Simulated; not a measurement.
## AgF (model cell, started as CsCl type): phonon inputs changed

Wanted: the effect of changed and faulty phonon settings on AgF (model cell, started as CsCl type).

Program: an electronic-structure code. Level of theory: DFT LDA, scalar-relativistic, plane waves, PAW. Results are calculated unless marked as measured.

The structure was built from a prototype and need not be the compound's stable phase.

**1. Starting point**

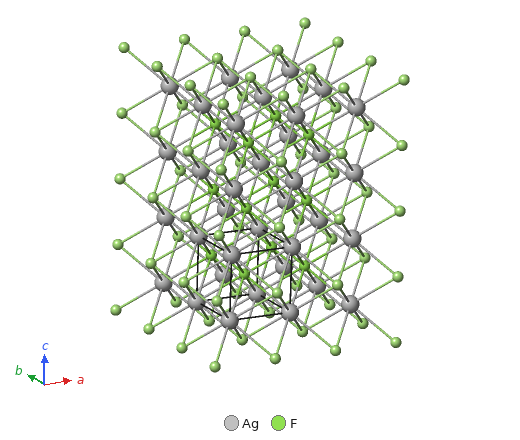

The cell as given, from a free direction (silver light grey, fluorine green). 2×2×3 cells are drawn. Some periodic images of atoms are drawn too.

**2. Modes at Γ**

The cell comes from relaxations at this level that are not shown. The zone centre comes first: it holds the modes that light can see, as far as symmetry allows. No field response is asked, since the mesh shows no gap.

Contents of input.yaml:

```yaml
crystal:
  lattice:
    - [2.9018678117, 0.0, 0.0]
    - [0.0, 2.9018678117, 0.0]
    - [0.0, 0.0, 2.9018678117]
  atoms:
    - { symbol: Ag, position: [0.0, 0.0, 0.0] }
    - { symbol: F, position: [0.5, 0.5, 0.5] }
kpoints:
  mp_grid: { grid: [12, 12, 12] }
hamiltonian:
  xc: lda
scf:
  occupations: { method: methfessel_paxton, width: 0.15 }
output:
  eigenvalues: true
phonons:
  method: dfpt
```

The run is started by

```
dft run input.yaml --threads 4 --pin off --max-ram 7168MiB --backend cpu --events-out ev --progress --plain --runs-dir out
```

Numbers of over 12 decimals in the logs are rounded to 6 here.

Log:

```text
Engine: dft, aarch64-unknown-linux-gnu
Pseudopotentials: kind: paw
Pseudopotential: Ag, paw, valence charge 19, recommended cutoff 420 eV (normal), Ag.paw
Pseudopotential: F, paw, valence charge 7, recommended cutoff 420 eV (normal), F.paw
Functional definition: SPW92
  exchange = slater_x
  correlation = pw_c
Crystal: 2 atoms, lattice volume = 24.436 Å³
Basis set: ecut = 420 eV, 461 PW (Γ), exchange–correlation on 40×40×40 points (8 copies of the dense FFT grid, shifted against one another)
Bands: 17, of which v1, the nominal top of the filled ones, is band 13 counted from 1 (12 counted from 0)
Symmetry: 48 space group operations
k-points: 196 of 1728 (irreducible under 8 space group operations, time reversal used)
Non-local potential: Ag, projectors of the file, l = 0: 3, l = 1: 2, l = 2: 2, l = 3: 1
Non-local potential: F, projectors of the file, l = 0: 2, l = 1: 2, l = 2: 1
PAW form: soft (Blöchl's): semilocal exchange-correlation on the pseudo side does not see the compensation charge
PAW frozen core: Ag, regenerated for the run's functional, and the local potential with it (the file was generated under x = pbe(κ = 0.804, μ = 0.219515), c = pbe(β = 0.066725))
PAW frozen core: F, regenerated for the run's functional, and the local potential with it (the file was generated under x = pbe(κ = 0.804, μ = 0.219515), c = pbe(β = 0.066725))
PAW one-centre angular grid: Ag, 590 points (default); XC on 64 Gauss nodes
PAW one-centre angular grid: F, 110 points (default); XC on 64 Gauss nodes
Initial density: superposition of atomic densities (neutral atoms: chi_scale 0, normalization atom), corrected by the library's trained network
Initial wavefunctions: pseudopotential atomic-orbital guess
Functional: x = slater, c = lda
SCF iter   1: F=—  HF=-8250.806249 eV  |F-HF|=—  |Δ(HF+E_count)|=         —  Δρ=2.57e-2  dr2=1.16e-1  ethr=1.77e-3  ⟨swp⟩=4.6  Hψ=13705  notcnv=0
preconditioner: auto → none  [metal: Δε(μ)=0.053 eV  Ē_g=15.320 eV  σ=0.150 eV  W_gap=0.29  n_scr=6 (ndim 8)  ℏωp=31.9 eV  f_vac=0.000  D(μ)=0.58/eV (n_scr^D=0)  sad-step TF]
SCF iter   2: F=—  HF=-8250.782054 eV  |F-HF|=—  |Δ(HF+E_count)|=   2.42e-2  S|Δr|=    0.00e0  Δρ=1.30e-2  dr2=3.32e-2  ethr=4.44e-4  ⟨swp⟩=1.2  Hψ=4939  notcnv=0
SCF iter   3: F=—  HF=-8250.772994 eV  |F-HF|=—  |Δ(HF+E_count)|=   9.06e-3  S|Δr|=    0.00e0  Δρ=1.62e-3  dr2=4.57e-4  ethr=1.28e-4  ⟨swp⟩=2.2  Hψ=4452  notcnv=0
SCF iter   4: F=—  HF=-8250.772860 eV  |F-HF|=—  |Δ(HF+E_count)|=   1.33e-4  S|Δr|=    0.00e0  Δρ=4.63e-4  dr2=3.83e-5  ethr=1.76e-6  ⟨swp⟩=2.4  Hψ=5573  notcnv=0
SCF iter   5: F=—  HF=-8250.772846 eV  |F-HF|=—  |Δ(HF+E_count)|=   1.45e-5  S|Δr|=    0.00e0  Δρ=3.48e-5  dr2=8.60e-8  ethr=1.47e-7  ⟨swp⟩=2.2  Hψ=5243  notcnv=0
SCF iter   6: F=—  HF=-8250.772846 eV  |F-HF|=—  |Δ(HF+E_count)|=   1.17e-7  S|Δr|=    0.00e0  Δρ=4.07e-6  dr2=2.77e-9  ethr=3.31e-10  ⟨swp⟩=2.1  Hψ=4402  notcnv=0
SCF iter   7: F=-8250.772846 eV  HF=-8250.772846 eV  |F-HF|=3.64e-12  |Δ(HF+E_count)|=  7.84e-10  S|Δr|=    0.00e0  Δρ=2.05e-7  dr2=5.92e-12  ethr=1.00e-12  ⟨swp⟩=4.1  Hψ=16365  notcnv=0
SCF 1 converged in 7 iterations: F = -8250.772846 eV  dr2 = 5.92e-12
  greatest PAW one-centre occupation: 1.002 electrons in one spin orbital (limit 2), on the Ag atom at site 0 (counted from 0), in its partial waves of l = 0
DFPT response loops at Γ: preconditioner auto → Kerker (q_TF=auto, 2.757 Å⁻¹) (partly filled bands, converged f_vac=0.000); β = 1.00, the filter's whole step (`scf.mixing.beta` (0.50) is not read by the response loops under this deck's `scf.mixing.preconditioner`; to damp them name `kerker` or `kerker_dos`, under which they read `scf.mixing.beta`, and type it under 1.00, their step now; both keys bind the ground state too); Broyden in place of MSR1
SCF converged after 7 iterations
Stability not checked: this state was not tested for a lower state beside it, because cold or Methfessel-Paxton smearing, or corrected tetrahedra, fill the levels in a way that the test cannot read (fill_not_monotonic; see scf.lower_state_search)
Free energy (F): -8250.772846 eV
Harris-Foulkes:  -8250.772846 eV  (|F-HF|=3.64e-12)
Internal energy: -8250.776139 eV  (E = F + TS)
E sigma→0 (E₀):  -8250.773669 eV
Entropy (-TS):   0.003293 eV (1.647 meV/atom)
Fermi energy:    11.846585 eV
Step filling:    the computed levels leave a gap of 0.0000 eV = 0.0 smearing widths at the electron count; against every level under it full and every level over it empty, smearing changes F+E_penalty+E_count by +0.806 meV and its σ→0 estimate by -0.017 meV
--- Per-component energies (eV) ---
  E_band       = -267.140421
  E_kinetic    = 733.459982
  E_local      = -2681.712614  (includes V_loc(G=0)·N_el)
  E_nonlocal   = 166.479569
  E_hartree    = 1166.390025
  E_xc         = -259.954250
  E_vxc        = -333.328103  (∫ρ·V_xc dr)
  E_paw        = -3960.780380  (= ΣΔE_a)
  E_vpaw       = -484.821630  (= ΣTr[D̂ρ^β])
  E_aug_tail   = 0.002229  (compensation charges beyond the density's cutoff)
  E_ewald      = -3415.498759
  E_core_change = 0.838059  (= ΣΔE_core)
  E_smearing   = 0.003293  (= −TS)
  E_closure    = 0.000000  (closes the sum)
  Σ components = -8250.772846   (vs F -8250.772846, Δ=0.00e0)
--- Band table (eV; the first three rows and the last of 196) ---
  k-point 0: bands = [... 9 lower, 8.8108, 11.0023, 11.0119, 11.0119, 11.0119, 28.9285, 28.9285, 29.2408]
  k-point 1: bands = [... 9 lower, 9.0290, 11.0175, 11.0620, 11.0620, 11.4011, 27.2867, 28.8471, 29.2616]
  k-point 2: bands = [... 9 lower, 9.4229, 11.0329, 11.1887, 11.1887, 12.2494, 25.3447, 28.6189, 29.2929]
  k-point 195: bands = [... 9 lower, 11.6778, 11.8819, 11.8819, 11.8819, 20.0738, 20.0738, 20.0738, 25.1894]
--- Phonons (Γ-DFPT): 2 representative perturbations + reference, on 196 of 1728 k-points (Σ response iterations 8) ---
  k mesh reduced under 8 symmetry operations, with k and −k counted as one. Each operation leaves every solved perturbation unchanged. A smaller set is not used because it would not reduce the number of displacements times k-points to solve
  ASR residual: 1.287e-4 → 0.000e0 eV/Å²; symmetrization residual: 3.029e-6 eV/Å²
  ASR residual per site (eV/Å²): 1.07e-5 1.29e-4
  Γ frequencies (cm⁻¹): 0.00 0.00 0.00 169.16 169.16 169.16
  non-analytic LO–TO correction: not included (Born effective charges unavailable; polar crystals: no LO–TO splitting at Γ)
```

The job ended after 16 s (4 threads of Arm Neoverse N1, shared host; peak memory 0.47 GiB; 35 s of CPU time).

Numbers from this step:

* volume per atom: 12.22 Å³
* gap on the k-mesh: 0 eV
* sum-rule residual before enforcement: 1.29e-4 eV/Å²
* point group: m-3m
* highest optical mode at the zone centre (no LO-TO term): 169.2 cm⁻¹
* lowest optical zone-centre mode: 169.2 cm⁻¹

Patterns of degenerate modes are one choice out of their space. Modes at Γ, with each element's share of the kinetic energy:

```csv
mode,frequency (cm⁻¹),symmetry,Ag %,F %
1,0.0,acoustic,85,15
2,0.0,acoustic,85,15
3,0.0,acoustic,85,15
4,169.2,T1u,15,85
5,169.2,T1u,15,85
6,169.2,T1u,15,85
```

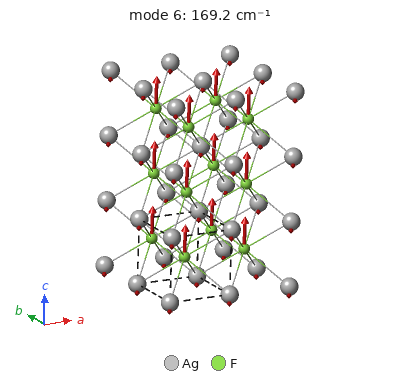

Displacement patterns of mode 6 at Γ; arrows are exaggerated. 2×2×3 cells are drawn. Some periodic images of atoms are drawn too.

Before it was imposed, the acoustic sum rule was missed by 1.3e-4 eV/Å². Small misses are needed for a sound result but don't prove that mesh and cutoff are converged. The lowest optical mode is real, 169 cm⁻¹.

**3. Response at finite wavevector**

Stability and thermal properties need the whole zone. Linear response on a 4×4×4 q mesh gives force constants as far as a supercell of that size would.

input.yaml: that of step 2 with these lines changed.

```diff
@@ -18 +18,8 @@
   method: dfpt
+  qmesh: [4, 4, 4]
+  temperatures: { t_max: 1000, t_step: 50 }
+  qpath:
+    path:
+      - [[0.0, 0.0, 0.0], [0.0, 0.5, 0.0], [0.5, 0.5, 0.0], [0.0, 0.0, 0.0], [0.5, 0.5, 0.5], [0.0, 0.5, 0.0]]
+      - [[0.5, 0.5, 0.5], [0.5, 0.5, 0.0]]
+    npoints: 10
```

Log:

```text
[...]
Crystal: 2 atoms, lattice volume = 24.436 Å³
Basis set: ecut = 420 eV, 461 PW (Γ), exchange–correlation on 40×40×40 points (8 copies of the dense FFT grid, shifted against one another)
Bands: 17, of which v1, the nominal top of the filled ones, is band 13 counted from 1 (12 counted from 0)
Symmetry: 48 space group operations
k-points: 84 of 1728
[...]
SCF iter   1: F=—  HF=-8250.806248 eV  |F-HF|=—  |Δ(HF+E_count)|=         —  Δρ=2.57e-2  dr2=1.16e-1  ethr=1.77e-3  ⟨swp⟩=4.6  Hψ=5882  notcnv=0
[...]
SCF iter   7: F=-8250.772846 eV  HF=-8250.772846 eV  |F-HF|=1.82e-12  |Δ(HF+E_count)|=  7.60e-10  S|Δr|=    0.00e0  Δρ=2.05e-7  dr2=5.89e-12  ethr=1.00e-12  ⟨swp⟩=4.1  Hψ=7013  notcnv=0
SCF 1 converged in 7 iterations: F = -8250.772846 eV  dr2 = 5.89e-12
[...]
iter 1 solved again at ethr=1.30e-9 eV; its pass at ethr=3.10e-3 eV (dr2=3.39e-7 eV) is discarded
[...]
SCF iter   2: F=-8250.772846 eV  HF=-8250.772846 eV  |F-HF|=1.82e-12  |Δ(HF+E_count)|=  2.42e-10  S|Δr|=    0.00e0  Δρ=1.03e-7  dr2=1.64e-12  ethr=1.00e-12  ⟨swp⟩=4.8  Hψ=5214  notcnv=0
SCF 2 converged in 2 iterations: F = -8250.772846 eV  dr2 = 1.64e-12
phonons: the bands overlap, so this run is a metal and interpolates without the dipole-dipole term. If the crystal is really an insulator or semiconductor, its LO-TO splitting is missing
NSCF: frozen V_eff on 84 k-points
[...]
DFPT response loops at q = (0, 0, 0) (fractional): preconditioner auto → Kerker (q_TF=auto, 2.757 Å⁻¹) (partly filled bands, converged f_vac=0.000); β = 1.00, the filter's whole step (`scf.mixing.beta` (0.50) is not read by the response loops under this deck's `scf.mixing.preconditioner`; to damp them name `kerker` or `kerker_dos`, under which they read `scf.mixing.beta`, and type it under 1.00, their step now; both keys bind the ground state too); Broyden in place of MSR1
[...]
SCF converged after 7 iterations
[...]
Free energy (F): -8250.772846 eV
[...]
Internal energy: -8250.776139 eV  (E = F + TS)
E sigma→0 (E₀):  -8250.773669 eV
Entropy (-TS):   0.003293 eV (1.647 meV/atom)
Fermi energy:    11.846585 eV
[...]
--- Band table (eV; the first three rows and the last of 84) ---
  k-point 0: bands = [... 9 lower, 8.8108, 11.0023, 11.0119, 11.0119, 11.0119, 28.9285, 28.9285, 29.2408]
  k-point 1: bands = [... 9 lower, 9.0290, 11.0175, 11.0620, 11.0620, 11.4011, 27.2867, 28.8471, 29.2616]
  k-point 2: bands = [... 9 lower, 9.4229, 11.0329, 11.1887, 11.1887, 12.2494, 25.3447, 28.6189, 29.2929]
  k-point 83: bands = [... 9 lower, 11.6778, 11.8819, 11.8819, 11.8819, 20.0738, 20.0738, 20.0738, 25.1894]
--- Phonons (Γ-DFPT): 2 representative perturbations + reference (Σ response iterations 8) ---
  ASR residual: 1.284e-4 → 0.000e0 eV/Å²; symmetrization residual: 2.319e-6 eV/Å²
  ASR residual per site (eV/Å²): 1.13e-5 1.28e-4
  Γ frequencies (cm⁻¹): 0.00 0.00 0.00 169.16 169.16 169.16
--- Phonons (arbitrary-q DFPT): 10 irreducible q on the 4×4×4 mesh ---
  q = [0.0000, 0.0000, 0.0000] (star 1, of the zone-centre solve; hermiticity 2.73e-6, symmetrization 1.44e-11): -0.00 -0.00 0.00 169.16 169.16 169.16
  q = [0.0000, 0.0000, 0.2500] (star 6, 4 solved perturbations in 1848 linear systems a pass and spin channel, the states on 588 of 1728 k-point pairs; hermiticity 5.11e-7, symmetrization 2.29e-13): -13.71 -13.71 107.33 138.55 138.55 248.22
[...]
q = [0.0000, 0.2500, -0.5000] (star 12, 6 solved perturbations on 588 of 1728 k-point pairs; hermiticity 1.61e-6, symmetrization 5.01e-10): 41.13 78.73 112.09 113.61 204.80 267.61
[...]
sum rule: each row above includes the acoustic sum rule's correction from the zone centre's row sums; it moved no ω² by more than (1.36 cm⁻¹)²
  mesh force constants: q→R imaginary residual 3.33e-18; ASR residual 1.284e-4 → 0.000e0 eV/Å²; symmetrization residual 1.998e-15 eV/Å²
  interpolated dispersion: 62 rows × 6 modes
  density of states and harmonic sums: on the 24×24×24 q-mesh, interpolated from the force constants of a 4×4×4 supercell (no non-analytic term)
  largest difference from the sums on the solved wave vectors: F 4.93e-2 eV, S 6.45e-5 and C_V 1.52e-5 eV/K
  zero-point energy: 0.048833 eV/cell   skipped modes (ω ≤ 0): 43, of them read as no rigid motion or as one in doubt: 40 (5.729e-2 modes/cell left out, lowest -16.23 cm⁻¹)   left out of the sums: 9.58e-3 of the cell's modes: C_V's classical limit lies that fraction below 3 k_B per atom; for a crystal, a wire or a layer, F and S can be off by more, and a phonons.interpolated_qmesh denser along its periods is the remedy for the sampling
```

It took 6.7 min on 4 threads; peak memory 1.3 GiB; 19 min of CPU time.

Numbers from this step:

| Quantity | Value |
| --- | --- |
| sum-rule residual before enforcement | 1.28e-4 eV/Å² |
| lowest frequency on the path | -16.29 cm⁻¹ |
| highest frequency on the path or at a solved wavevector | 285.6 cm⁻¹ |
| lowest mode on the q mesh (acoustic modes at Γ apart) | -13.71 cm⁻¹ |

Frequencies (cm⁻¹) solved at each irreducible wavevector; negative means imaginary. Frequencies by wavevector, by row:

```csv
q in reciprocal lattice units,star,mode 1,mode 2,mode 3,mode 4,mode 5,mode 6
0 0 0,1,0,0,0,169.2,169.2,169.2
0 0 0.25,6,-13.7,-13.7,107.3,138.6,138.6,248.2
0 0 -0.5,3,51.2,51.2,92.6,92.6,150.6,285.6
0 0.25 0.25,12,22.1,59.8,113.9,127.8,217.4,225.9
0 0.25 -0.5,12,41.1,78.7,112.1,113.6,204.8,267.6
0 -0.5 -0.5,3,27.5,83.8,83.8,127,255,255
0.25 0.25 0.25,8,59.2,59.2,104.8,181.9,181.9,228.3
0.25 0.25 -0.5,12,67.1,85,99.4,122.8,208.6,241.8
0.25 -0.5 -0.5,6,80.2,86.6,86.6,141.2,216.3,216.3
-0.5 -0.5 -0.5,1,108.8,108.8,108.8,138.8,138.8,138.8
```

Symmetry leaves 10 wavevectors to solve. The lowest mode among them, the acoustic zeros apart, lies at q = (0, 0, 0.25) and is imaginary, 13.7i cm⁻¹, so the energy falls along it.

**4. Test: a larger cell**

The change under test: a larger cell. A larger cell should soften most modes. Against the base run the input also has a 2×2×2 q mesh and a cap on SCF iterations.

input.yaml: that of step 3 with these lines changed.

```diff
@@ -2,5 +2,5 @@
   lattice:
-    - [2.9018678117, 0.0, 0.0]
-    - [0.0, 2.9018678117, 0.0]
-    - [0.0, 0.0, 2.9018678117]
+    - [3.0759798804, 0.0, 0.0]
+    - [0.0, 3.0759798804, 0.0]
+    - [0.0, 0.0, 3.0759798804]
   atoms:
@@ -14,2 +14,3 @@
   occupations: { method: methfessel_paxton, width: 0.15 }
+  max_iter: 60
 output:
@@ -18,3 +19,3 @@
   method: dfpt
-  qmesh: [4, 4, 4]
+  qmesh: [2, 2, 2]
   temperatures: { t_max: 1000, t_step: 50 }
```

Log:

```text
[...]
Crystal: 2 atoms, lattice volume = 29.104 Å³
Basis set: ecut = 420 eV, 587 PW (Γ), exchange–correlation on 48×48×48 points (8 copies of the dense FFT grid, shifted against one another)
Bands: 17, of which v1, the nominal top of the filled ones, is band 13 counted from 1 (12 counted from 0)
Symmetry: 48 space group operations
k-points: 84 of 1728
[...]
SCF iter   1: F=—  HF=-8250.586123 eV  |F-HF|=—  |Δ(HF+E_count)|=         —  Δρ=2.71e-2  dr2=1.65e-1  ethr=1.77e-3  ⟨swp⟩=4.8  Hψ=5901  notcnv=0
[...]
SCF iter   7: F=-8250.542905 eV  HF=-8250.542905 eV  |F-HF|=7.28e-12  |Δ(HF+E_count)|=  4.55e-10  S|Δr|=    0.00e0  Δρ=1.85e-7  dr2=6.93e-12  ethr=1.00e-12  ⟨swp⟩=4.0  Hψ=7150  notcnv=0
SCF 1 converged in 7 iterations: F = -8250.542905 eV  dr2 = 6.93e-12
[...]
SCF iter   2: F=-8250.542905 eV  HF=-8250.542905 eV  |F-HF|=0.00e0  |Δ(HF+E_count)|=   1.04e-7  S|Δr|=    0.00e0  Δρ=7.40e-8  dr2=1.04e-12  ethr=1.00e-12  ⟨swp⟩=5.0  Hψ=5176  notcnv=0
SCF 2 converged in 2 iterations: F = -8250.542905 eV  dr2 = 1.04e-12
[...]
SCF converged after 7 iterations
[...]
Free energy (F): -8250.542905 eV
[...]
Internal energy: -8250.547877 eV  (E = F + TS)
E sigma→0 (E₀):  -8250.544148 eV
Entropy (-TS):   0.004972 eV (2.486 meV/atom)
Fermi energy:    8.474756 eV
[...]
--- Band table (eV; the first three rows and the last of 84) ---
  k-point 0: bands = [... 9 lower, 6.2624, 7.7542, 7.7542, 7.7542, 7.8405, 24.2583, 24.2583, 24.2583]
  k-point 1: bands = [... 9 lower, 6.3487, 7.7580, 7.8008, 7.8008, 8.2024, 22.6280, 24.2931, 24.2931]
  k-point 2: bands = [... 9 lower, 6.6255, 7.7685, 7.9155, 7.9155, 8.9488, 20.7541, 24.3759, 24.3759]
  k-point 83: bands = [... 9 lower, 8.2226, 8.4868, 8.4868, 8.4868, 16.4603, 16.4603, 16.4603, 19.6688]
[...]
ASR residual: 6.967e-5 → 0.000e0 eV/Å²; symmetrization residual: 2.674e-6 eV/Å²
  ASR residual per site (eV/Å²): 5.63e-5 6.97e-5
  Γ frequencies (cm⁻¹): -52.74 -52.74 -52.74 0.00 0.00 0.00
--- Phonons (arbitrary-q DFPT): 4 irreducible q on the 2×2×2 mesh ---
[...]
interpolated dispersion: 62 rows × 6 modes
[...]
```

The job ended after 96 s (4 threads; peak memory 0.7 GiB).

The run finished. A setting was moved off its sound value on purpose, so it serves as a test and not as the result.

The fault put into the input: a cell 6 % too long on each side.

[end of part 1 of 2]

[Logs are printed without paths, hosts, clocks, repeated set-up lines and the standing remarks that a program may print on its own settings, such as how far it seeks lower states.]

[Hosts, paths, dates, database ids (printed as entryN), source tags and the programs' standing remarks are cut or masked in the printed files.]
